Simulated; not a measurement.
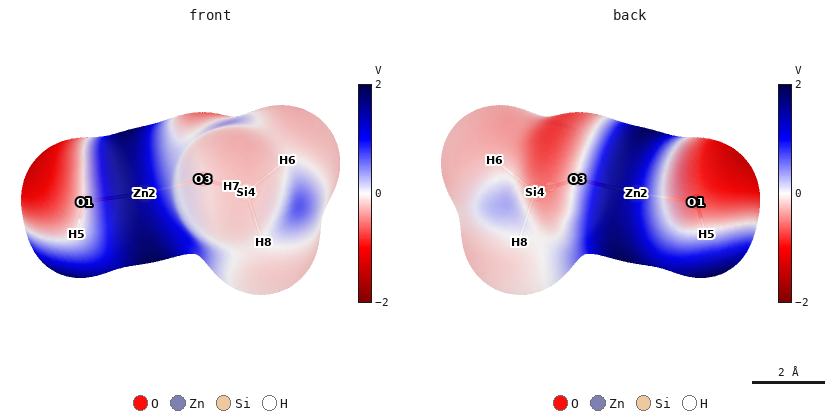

Figure 1: H4O2SiZn (SMILES [OH][Zn][O][SiH3]). The molecular electrostatic potential painted on the density surface at 0.001 e/bohr³, seen from the front and from behind; the colour scale runs from red (negative) to blue (positive).

Geometry: PBE0-D4/def2-TZVP.

The calculation used RKS PBE0-D4/def2-TZVPP.

```xyz
8

O     0.8886    2.3993   -2.0143
Zn    0.5362    1.2494   -0.7266
O     0.1640    0.2450    0.6630
Si   -0.5551   -1.1420    1.1031
H     1.3256    2.0282   -2.7829
H    -0.5369   -1.2544    2.5856
H    -1.9723   -1.1988    0.6401
H     0.1498   -2.3266    0.5319
```

**Where is the surface potential most negative and most positive?**

The most negative region (about −1.3 V) lies over O1, the most positive (about +1.9 V) over Zn2 and H5. O1 is a likely acceptor of a hydrogen bond.

The PBE0-D4/def2-TZVPP single point behind this (8 atoms in its input) needed 2 s on 4 threads of Arm Neoverse V2. Command: `dft run in.yaml --threads 4 --pin off --events-out ev --progress --plain --max-ram 10444MiB`. The host was shared, and the program was a development build.
